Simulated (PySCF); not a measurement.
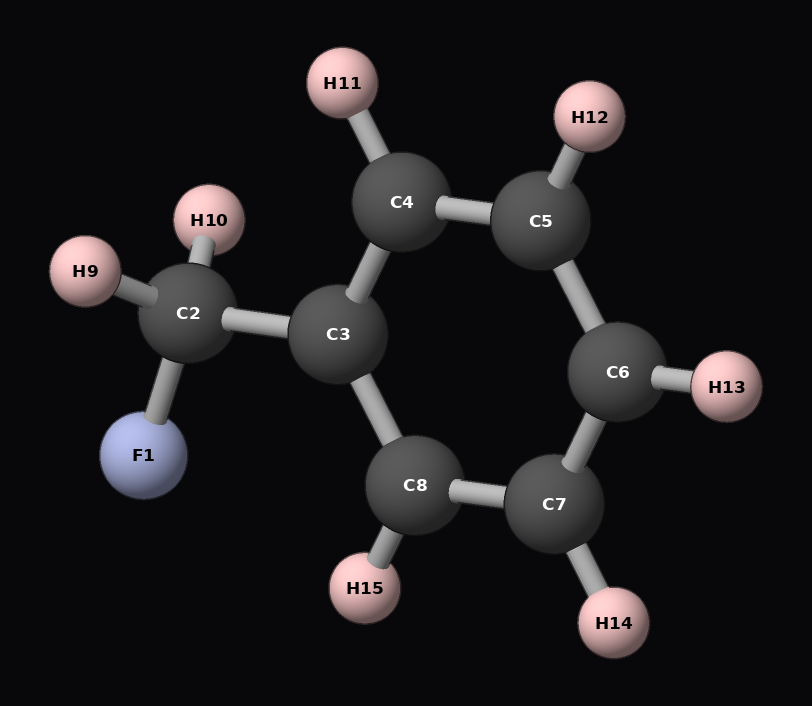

The computed structure is the end point of a PBE0-D3(BJ)/def2-SVP optimisation. No frequency run is at hand to confirm it as a minimum. Method: GIAO PBE0/pcSseg-1 NMR shielding, non-relativistic, gas phase (PySCF 2.14.0). Principal shieldings σ11 ≤ σ22 ≤ σ33, span Ω = σ33 − σ11, skew κ = 3(σiso − σ22)/Ω.

Give the shielding tensors of the F atoms.

```json
{"atom": "F1", "σ11": "409.4", "σ22": "425.5", "σ33": "472.1", "σiso": "435.7", "Ω": "62.6", "κ": "0.49"}
```

Shieldings and span in ppm.

The PBE0/pcSseg-1 NMR shielding run behind this (15 atoms in its input) took 16 s of wall time on one thread (processor not recorded).
